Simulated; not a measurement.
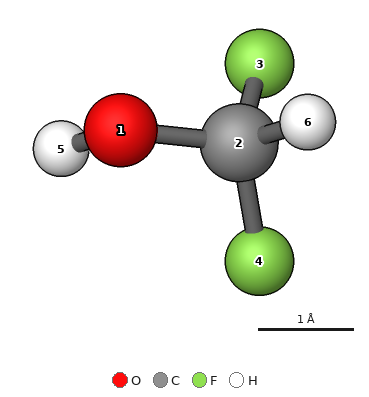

Figure 1. The structure as given in the input (ball-and-stick view, seen at a tilt; atoms are numbered from 1 in the order of the input). Bond lengths as drawn: C–F 1.35 Å, C–H 1.10 Å, C–O 1.34 Å and H–O 0.97 Å.

# Molecular dynamics, with input and output: CH2F2O (part 1 of 4)

The run: molecular dynamics of CH2F2O. Method and program: UKS PBE0-D4/def2-SVP.

It belongs to a series of runs on one base structure; here: dynamics from the start. Figures and captions count atoms from 1; the log counts them from 0 in places.

**Input**
```yaml
crystal:
  periodic: [false, false, false]
  atoms:
    - { symbol: O, position_ang: [0.095832, 0.984004, -0.436291] }
    - { symbol: C, position_ang: [0.05953, -0.13985, 0.299262] }
    - { symbol: F, position_ang: [0.873832, -1.08855, -0.210838] }
    - { symbol: F, position_ang: [-1.177636, -0.680795, 0.31076] }
    - { symbol: H, position_ang: [-0.177637, 0.767097, -1.338886] }
    - { symbol: H, position_ang: [0.36808, 0.093993, 1.329793] }
magnetization:
  spin_polarized: true
basis:
  gaussian: { orbitals: def2-SVP }
hamiltonian:
  xc: pbe0
  dispersion: d4
md:
  timestep: 0.5
  n_steps: 300
  ensemble: nvt_nose_hoover
  temperature: 3000.0
  initial_velocities: maxwell_boltzmann
  seed: 424378
  nose_hoover: { tau: 50.0, chain_length: 5 }
```

Hardware: 1 thread of Arm Neoverse V2, 24 GiB of memory available, shared host.

Command:
```bash
dft run input.yaml --threads 1 --pin off --max-ram 2048MiB --backend cpu --events-out ev --progress --plain --runs-dir out
```

**Output**
```
Engine: dft, aarch64-unknown-linux-gnu
Functional definition: PBE0
  parameter a = 0.25
  parameter kappa = 0.804
  parameter beta = 0.06672455060314922
  exchange = (1 - a)*pbe_x(kappa = kappa, mu = beta*pi^2/3) + a*exact_x
  correlation = pbe_c(beta = beta)
697 factors; integrals over basis functions are off by at most 2.7e-4 eV
mean field evaluation 1: about -8532.6416 eV, gradient 3.0e1 eV
mean field evaluation 2: about -8530.9941 eV, gradient 3.8e1 eV
mean field evaluation 4: about -8535.4576 eV, gradient 8.9e-1 eV
mean field evaluation 8: about -8535.4910 eV, gradient 8.8e-3 eV
mean field -8535.49102974 eV, -313.6735097792 hartree, gradient 2.5e-5 eV, S^2 0.000000; 0 other end points of the search recorded, 0 dependent functions left out
the calculation of the forces begins
reference -8535.49104301 eV, -313.6735102670 hartree; 17, 17 occupied and 49, 49 virtual orbitals, 697 factors
md step     0: t =     0.00 fs  T =  3000.0 K  F+E_penalty+E_count = -8535.54102264 eV  E_kin = 1.551120 eV  conserved = -8533.98990265 eV  (25 SCF iters)
these checks for a lower state are left out or cut short: starts, cluster_reference, orbital_swaps, neighbouring_geometries, increment
697 factors; integrals over basis functions are off by at most 3.6e-4 eV
mean field evaluation 16: about -8535.4403 eV, gradient 1.1e-1 eV
mean field -8535.44037575 eV, -313.6716482796 hartree, gradient 8.9e-6 eV, S^2 0.000000; 0 other end points of the search recorded, 0 dependent functions left out
the calculation of the forces begins
reference -8535.44038915 eV, -313.6716487718 hartree; 17, 17 occupied and 49, 49 virtual orbitals, 697 factors
md step     1: t =     0.50 fs  T =  2906.7 K  F+E_penalty+E_count = -8535.49043381 eV  E_kin = 1.502897 eV  conserved = -8533.98753835 eV  (29 SCF iters, 3 dispersion substeps)
[... from here on the SCF iterations and repeated set-up lines of each step are left out, up to the last step ...]
md step     2: t =     1.00 fs  T =  2661.4 K  F+E_penalty+E_count = -8535.36093388 eV  E_kin = 1.376071 eV  conserved = -8533.98487569 eV  (29 SCF iters, 3 dispersion substeps)
md step     3: t =     1.50 fs  T =  2334.3 K  F+E_penalty+E_count = -8535.18963040 eV  E_kin = 1.206939 eV  conserved = -8533.98274451 eV  (30 SCF iters, 3 dispersion substeps)
md step     4: t =     2.00 fs  T =  1985.5 K  F+E_penalty+E_count = -8535.00771272 eV  E_kin = 1.026570 eV  conserved = -8533.98127969 eV  (30 SCF iters, 3 dispersion substeps)
md step     5: t =     2.50 fs  T =  1658.2 K  F+E_penalty+E_count = -8534.83740838 eV  E_kin = 0.857332 eV  conserved = -8533.98034679 eV  (30 SCF iters, 3 dispersion substeps)
md step     6: t =     3.00 fs  T =  1380.9 K  F+E_penalty+E_count = -8534.69332290 eV  E_kin = 0.713997 eV  conserved = -8533.97977672 eV  (31 SCF iters, 3 dispersion substeps)
md step     7: t =     3.50 fs  T =  1171.7 K  F+E_penalty+E_count = -8534.58458180 eV  E_kin = 0.605808 eV  conserved = -8533.97944786 eV  (31 SCF iters, 3 dispersion substeps)
md step     8: t =     4.00 fs  T =  1040.8 K  F+E_penalty+E_count = -8534.51651566 eV  E_kin = 0.538152 eV  conserved = -8533.97930102 eV  (31 SCF iters, 3 dispersion substeps)
md step     9: t =     4.50 fs  T =   993.0 K  F+E_penalty+E_count = -8534.49151665 eV  E_kin = 0.513423 eV  conserved = -8533.97934204 eV  (30 SCF iters, 3 dispersion substeps)
md step    10: t =     5.00 fs  T =  1026.9 K  F+E_penalty+E_count = -8534.50893658 eV  E_kin = 0.530923 eV  conserved = -8533.97964058 eV  (30 SCF iters, 3 dispersion substeps)
md step    11: t =     5.50 fs  T =  1133.0 K  F+E_penalty+E_count = -8534.56404428 eV  E_kin = 0.585819 eV  conserved = -8533.98033251 eV  (31 SCF iters, 3 dispersion substeps)
md step    12: t =     6.00 fs  T =  1290.5 K  F+E_penalty+E_count = -8534.64614369 eV  E_kin = 0.667251 eV  conserved = -8533.98161669 eV  (31 SCF iters, 3 dispersion substeps)
md step    13: t =     6.50 fs  T =  1461.9 K  F+E_penalty+E_count = -8534.73606526 eV  E_kin = 0.755872 eV  conserved = -8533.98369996 eV  (29 SCF iters, 3 dispersion substeps)
md step    14: t =     7.00 fs  T =  1589.7 K  F+E_penalty+E_count = -8534.80401765 eV  E_kin = 0.821915 eV  conserved = -8533.98655804 eV  (29 SCF iters, 3 dispersion substeps)
md step    15: t =     7.50 fs  T =  1601.1 K  F+E_penalty+E_count = -8534.81168621 eV  E_kin = 0.827848 eV  conserved = -8533.98936564 eV  (29 SCF iters, 3 dispersion substeps)
md step    16: t =     8.00 fs  T =  1438.5 K  F+E_penalty+E_count = -8534.72694755 eV  E_kin = 0.743751 eV  conserved = -8533.98981950 eV  (27 SCF iters, 3 dispersion substeps)
md step    17: t =     8.50 fs  T =  1123.7 K  F+E_penalty+E_count = -8534.55840114 eV  E_kin = 0.580977 eV  conserved = -8533.98504006 eV  (29 SCF iters, 3 dispersion substeps)
md step    18: t =     9.00 fs  T =   819.1 K  F+E_penalty+E_count = -8534.39131167 eV  E_kin = 0.423520 eV  conserved = -8533.97622358 eV  (30 SCF iters, 3 dispersion substeps)
md step    19: t =     9.50 fs  T =   767.8 K  F+E_penalty+E_count = -8534.35971726 eV  E_kin = 0.396996 eV  conserved = -8533.97188196 eV  (30 SCF iters, 3 dispersion substeps)
md step    20: t =    10.00 fs  T =  1078.1 K  F+E_penalty+E_count = -8534.52529111 eV  E_kin = 0.557407 eV  conserved = -8533.97796709 eV  (30 SCF iters, 3 dispersion substeps)
md step    21: t =    10.50 fs  T =  1592.2 K  F+E_penalty+E_count = -8534.79962878 eV  E_kin = 0.823226 eV  conserved = -8533.98790934 eV  (29 SCF iters, 3 dispersion substeps)
md step    22: t =    11.00 fs  T =  2035.5 K  F+E_penalty+E_count = -8535.03177523 eV  E_kin = 1.052414 eV  conserved = -8533.99289199 eV  (29 SCF iters, 3 dispersion substeps)
md step    23: t =    11.50 fs  T =  2238.3 K  F+E_penalty+E_count = -8535.13323770 eV  E_kin = 1.157274 eV  conserved = -8533.99195477 eV  (29 SCF iters, 3 dispersion substeps)
md step    24: t =    12.00 fs  T =  2190.0 K  F+E_penalty+E_count = -8535.10215489 eV  E_kin = 1.132339 eV  conserved = -8533.98842234 eV  (29 SCF iters, 3 dispersion substeps)
md step    25: t =    12.50 fs  T =  1967.4 K  F+E_penalty+E_count = -8534.98099788 eV  E_kin = 1.017231 eV  conserved = -8533.98489292 eV  (29 SCF iters, 3 dispersion substeps)
md step    26: t =    13.00 fs  T =  1661.2 K  F+E_penalty+E_count = -8534.81778348 eV  E_kin = 0.858888 eV  conserved = -8533.98229082 eV  (30 SCF iters, 3 dispersion substeps)
md step    27: t =    13.50 fs  T =  1343.5 K  F+E_penalty+E_count = -8534.64990907 eV  E_kin = 0.694624 eV  conserved = -8533.98063255 eV  (30 SCF iters, 3 dispersion substeps)
md step    28: t =    14.00 fs  T =  1062.7 K  F+E_penalty+E_count = -8534.50215924 eV  E_kin = 0.549470 eV  conserved = -8533.97967254 eV  (30 SCF iters, 3 dispersion substeps)
md step    29: t =    14.50 fs  T =   848.2 K  F+E_penalty+E_count = -8534.38935374 eV  E_kin = 0.438535 eV  conserved = -8533.97916766 eV  (31 SCF iters, 3 dispersion substeps)
md step    30: t =    15.00 fs  T =   715.7 K  F+E_penalty+E_count = -8534.31944146 eV  E_kin = 0.370028 eV  conserved = -8533.97894130 eV  (31 SCF iters, 3 dispersion substeps)
md step    31: t =    15.50 fs  T =   672.6 K  F+E_penalty+E_count = -8534.29600596 eV  E_kin = 0.347744 eV  conserved = -8533.97889440 eV  (31 SCF iters, 3 dispersion substeps)
md step    32: t =    16.00 fs  T =   720.6 K  F+E_penalty+E_count = -8534.31979282 eV  E_kin = 0.372588 eV  conserved = -8533.97900626 eV  (31 SCF iters, 3 dispersion substeps)
md step    33: t =    16.50 fs  T =   856.5 K  F+E_penalty+E_count = -8534.38902293 eV  E_kin = 0.442870 eV  conserved = -8533.97934312 eV  (30 SCF iters, 3 dispersion substeps)
md step    34: t =    17.00 fs  T =  1070.0 K  F+E_penalty+E_count = -8534.49834055 eV  E_kin = 0.553230 eV  conserved = -8533.98007519 eV  (30 SCF iters, 3 dispersion substeps)
md step    35: t =    17.50 fs  T =  1338.6 K  F+E_penalty+E_count = -8534.63631925 eV  E_kin = 0.692094 eV  conserved = -8533.98149305 eV  (28 SCF iters, 3 dispersion substeps)
md step    36: t =    18.00 fs  T =  1620.3 K  F+E_penalty+E_count = -8534.78157760 eV  E_kin = 0.837784 eV  conserved = -8533.98398582 eV  (30 SCF iters, 3 dispersion substeps)
md step    37: t =    18.50 fs  T =  1845.0 K  F+E_penalty+E_count = -8534.89803948 eV  E_kin = 0.953938 eV  conserved = -8533.98781069 eV  (29 SCF iters, 3 dispersion substeps)
md step    38: t =    19.00 fs  T =  1912.0 K  F+E_penalty+E_count = -8534.93328335 eV  E_kin = 0.988569 eV  conserved = -8533.99232510 eV  (29 SCF iters, 3 dispersion substeps)
md step    39: t =    19.50 fs  T =  1719.3 K  F+E_penalty+E_count = -8534.83209187 eV  E_kin = 0.888955 eV  conserved = -8533.99460007 eV  (29 SCF iters, 3 dispersion substeps)
md step    40: t =    20.00 fs  T =  1253.4 K  F+E_penalty+E_count = -8534.58286407 eV  E_kin = 0.648069 eV  conserved = -8533.98948913 eV  (29 SCF iters, 3 dispersion substeps)
md step    41: t =    20.50 fs  T =   709.9 K  F+E_penalty+E_count = -8534.28641619 eV  E_kin = 0.367034 eV  conserved = -8533.97627352 eV  (30 SCF iters, 3 dispersion substeps)
md step    42: t =    21.00 fs  T =   461.0 K  F+E_penalty+E_count = -8534.14754556 eV  E_kin = 0.238364 eV  conserved = -8533.96743456 eV  (30 SCF iters, 3 dispersion substeps)
md step    43: t =    21.50 fs  T =   731.6 K  F+E_penalty+E_count = -8534.29343654 eV  E_kin = 0.378268 eV  conserved = -8533.97486937 eV  (30 SCF iters, 3 dispersion substeps)
md step    44: t =    22.00 fs  T =  1336.6 K  F+E_penalty+E_count = -8534.61772551 eV  E_kin = 0.691089 eV  conserved = -8533.98893675 eV  (30 SCF iters, 3 dispersion substeps)
md step    45: t =    22.50 fs  T =  1889.0 K  F+E_penalty+E_count = -8534.90564308 eV  E_kin = 0.976691 eV  conserved = -8533.99541109 eV  (29 SCF iters, 3 dispersion substeps)
md step    46: t =    23.00 fs  T =  2154.0 K  F+E_penalty+E_count = -8535.03544958 eV  E_kin = 1.113722 eV  conserved = -8533.99349556 eV  (29 SCF iters, 3 dispersion substeps)
md step    47: t =    23.50 fs  T =  2124.7 K  F+E_penalty+E_count = -8535.00965950 eV  E_kin = 1.098558 eV  conserved = -8533.98857483 eV  (29 SCF iters, 3 dispersion substeps)
md step    48: t =    24.00 fs  T =  1904.8 K  F+E_penalty+E_count = -8534.88607890 eV  E_kin = 0.984846 eV  conserved = -8533.98416043 eV  (29 SCF iters, 3 dispersion substeps)
md step    49: t =    24.50 fs  T =  1606.1 K  F+E_penalty+E_count = -8534.72382137 eV  E_kin = 0.830406 eV  conserved = -8533.98118068 eV  (30 SCF iters, 3 dispersion substeps)
md step    50: t =    25.00 fs  T =  1310.6 K  F+E_penalty+E_count = -8534.56520568 eV  E_kin = 0.677637 eV  conserved = -8533.97943851 eV  (30 SCF iters, 3 dispersion substeps)
md step    51: t =    25.50 fs  T =  1069.3 K  F+E_penalty+E_count = -8534.43607772 eV  E_kin = 0.552849 eV  conserved = -8533.97852937 eV  (30 SCF iters, 3 dispersion substeps)
md step    52: t =    26.00 fs  T =   910.0 K  F+E_penalty+E_count = -8534.35042047 eV  E_kin = 0.470524 eV  conserved = -8533.97812821 eV  (30 SCF iters, 3 dispersion substeps)
md step    53: t =    26.50 fs  T =   845.9 K  F+E_penalty+E_count = -8534.31450034 eV  E_kin = 0.437384 eV  conserved = -8533.97802275 eV  (31 SCF iters, 3 dispersion substeps)
md step    54: t =    27.00 fs  T =   881.0 K  F+E_penalty+E_count = -8534.32997853 eV  E_kin = 0.455487 eV  conserved = -8533.97810276 eV  (28 SCF iters, 3 dispersion substeps)
md step    55: t =    27.50 fs  T =  1013.4 K  F+E_penalty+E_count = -8534.39566708 eV  E_kin = 0.523990 eV  conserved = -8533.97833773 eV  (31 SCF iters, 3 dispersion substeps)
md step    56: t =    28.00 fs  T =  1237.1 K  F+E_penalty+E_count = -8534.50800688 eV  E_kin = 0.639614 eV  conserved = -8533.97876848 eV  (31 SCF iters, 3 dispersion substeps)
md step    57: t =    28.50 fs  T =  1539.4 K  F+E_penalty+E_count = -8534.66038256 eV  E_kin = 0.795907 eV  conserved = -8533.97953588 eV  (30 SCF iters, 3 dispersion substeps)
md step    58: t =    29.00 fs  T =  1897.3 K  F+E_penalty+E_count = -8534.84089223 eV  E_kin = 0.980958 eV  conserved = -8533.98090247 eV  (30 SCF iters, 3 dispersion substeps)
md step    59: t =    29.50 fs  T =  2270.0 K  F+E_penalty+E_count = -8535.02869110 eV  E_kin = 1.173673 eV  conserved = -8533.98325860 eV  (30 SCF iters, 3 dispersion substeps)
md step    60: t =    30.00 fs  T =  2589.6 K  F+E_penalty+E_count = -8535.18913458 eV  E_kin = 1.338949 eV  conserved = -8533.98700160 eV  (29 SCF iters, 3 dispersion substeps)
md step    61: t =    30.50 fs  T =  2754.4 K  F+E_penalty+E_count = -8535.26972456 eV  E_kin = 1.424116 eV  conserved = -8533.99193250 eV  (28 SCF iters, 3 dispersion substeps)
md step    62: t =    31.00 fs  T =  2643.8 K  F+E_penalty+E_count = -8535.20679381 eV  E_kin = 1.366953 eV  conserved = -8533.99583284 eV  (29 SCF iters, 3 dispersion substeps)
md step    63: t =    31.50 fs  T =  2194.4 K  F+E_penalty+E_count = -8534.96319404 eV  E_kin = 1.134577 eV  conserved = -8533.99334227 eV  (29 SCF iters, 3 dispersion substeps)
md step    64: t =    32.00 fs  T =  1539.5 K  F+E_penalty+E_count = -8534.60491772 eV  E_kin = 0.795989 eV  conserved = -8533.98047169 eV  (29 SCF iters, 3 dispersion substeps)
md step    65: t =    32.50 fs  T =  1063.7 K  F+E_penalty+E_count = -8534.34025143 eV  E_kin = 0.549991 eV  conserved = -8533.96663906 eV  (29 SCF iters, 3 dispersion substeps)
md step    66: t =    33.00 fs  T =  1126.4 K  F+E_penalty+E_count = -8534.37123686 eV  E_kin = 0.582399 eV  conserved = -8533.96937380 eV  (30 SCF iters, 3 dispersion substeps)
md step    67: t =    33.50 fs  T =  1664.6 K  F+E_penalty+E_count = -8534.65964909 eV  E_kin = 0.860654 eV  conserved = -8533.98493971 eV  (29 SCF iters, 3 dispersion substeps)
md step    68: t =    34.00 fs  T =  2267.4 K  F+E_penalty+E_count = -8534.97371780 eV  E_kin = 1.172328 eV  conserved = -8533.99507147 eV  (28 SCF iters, 3 dispersion substeps)
md step    69: t =    34.50 fs  T =  2602.1 K  F+E_penalty+E_count = -8535.13681442 eV  E_kin = 1.345401 eV  conserved = -8533.99477561 eV  (29 SCF iters, 3 dispersion substeps)
md step    70: t =    35.00 fs  T =  2600.1 K  F+E_penalty+E_count = -8535.12025512 eV  E_kin = 1.344379 eV  conserved = -8533.98965830 eV  (29 SCF iters, 3 dispersion substeps)
md step    71: t =    35.50 fs  T =  2354.8 K  F+E_penalty+E_count = -8534.97828371 eV  E_kin = 1.217548 eV  conserved = -8533.98451585 eV  (29 SCF iters, 3 dispersion substeps)
md step    72: t =    36.00 fs  T =  1990.0 K  F+E_penalty+E_count = -8534.77718426 eV  E_kin = 1.028891 eV  conserved = -8533.98092149 eV  (29 SCF iters, 3 dispersion substeps)
md step    73: t =    36.50 fs  T =  1601.3 K  F+E_penalty+E_count = -8534.56672420 eV  E_kin = 0.827957 eV  conserved = -8533.97879734 eV  (30 SCF iters, 3 dispersion substeps)
md step    74: t =    37.00 fs  T =  1249.7 K  F+E_penalty+E_count = -8534.37780777 eV  E_kin = 0.646137 eV  conserved = -8533.97766621 eV  (28 SCF iters, 3 dispersion substeps)
md step    75: t =    37.50 fs  T =   969.4 K  F+E_penalty+E_count = -8534.22760449 eV  E_kin = 0.501216 eV  conserved = -8533.97710873 eV  (30 SCF iters, 3 dispersion substeps)
md step    76: t =    38.00 fs  T =   778.2 K  F+E_penalty+E_count = -8534.12469821 eV  E_kin = 0.402379 eV  conserved = -8533.97683337 eV  (31 SCF iters, 3 dispersion substeps)
md step    77: t =    38.50 fs  T =   685.5 K  F+E_penalty+E_count = -8534.07336203 eV  E_kin = 0.354426 eV  conserved = -8533.97669491 eV  (31 SCF iters, 3 dispersion substeps)
md step    78: t =    39.00 fs  T =   696.5 K  F+E_penalty+E_count = -8534.07591577 eV  E_kin = 0.360142 eV  conserved = -8533.97666217 eV  (31 SCF iters, 3 dispersion substeps)
md step    79: t =    39.50 fs  T =   813.6 K  F+E_penalty+E_count = -8534.13305315 eV  E_kin = 0.420667 eV  conserved = -8533.97676432 eV  (31 SCF iters, 3 dispersion substeps)
md step    80: t =    40.00 fs  T =  1034.8 K  F+E_penalty+E_count = -8534.24340713 eV  E_kin = 0.535053 eV  conserved = -8533.97708639 eV  (31 SCF iters, 3 dispersion substeps)
md step    81: t =    40.50 fs  T =  1351.8 K  F+E_penalty+E_count = -8534.40230426 eV  E_kin = 0.698939 eV  conserved = -8533.97781624 eV  (30 SCF iters, 3 dispersion substeps)
md step    82: t =    41.00 fs  T =  1743.3 K  F+E_penalty+E_count = -8534.59863754 eV  E_kin = 0.901350 eV  conserved = -8533.97926104 eV  (29 SCF iters, 3 dispersion substeps)
md step    83: t =    41.50 fs  T =  2166.5 K  F+E_penalty+E_count = -8534.81042970 eV  E_kin = 1.120157 eV  conserved = -8533.98185661 eV  (29 SCF iters, 3 dispersion substeps)
md step    84: t =    42.00 fs  T =  2546.5 K  F+E_penalty+E_count = -8534.99947088 eV  E_kin = 1.316648 eV  conserved = -8533.98608748 eV  (30 SCF iters, 3 dispersion substeps)
```

The PBE0-D4/def2-SVP dynamics run behind this (6 atoms in its input) needed 13 min on one thread of Arm Neoverse V2. The machine was shared with other jobs. The program was a development build.
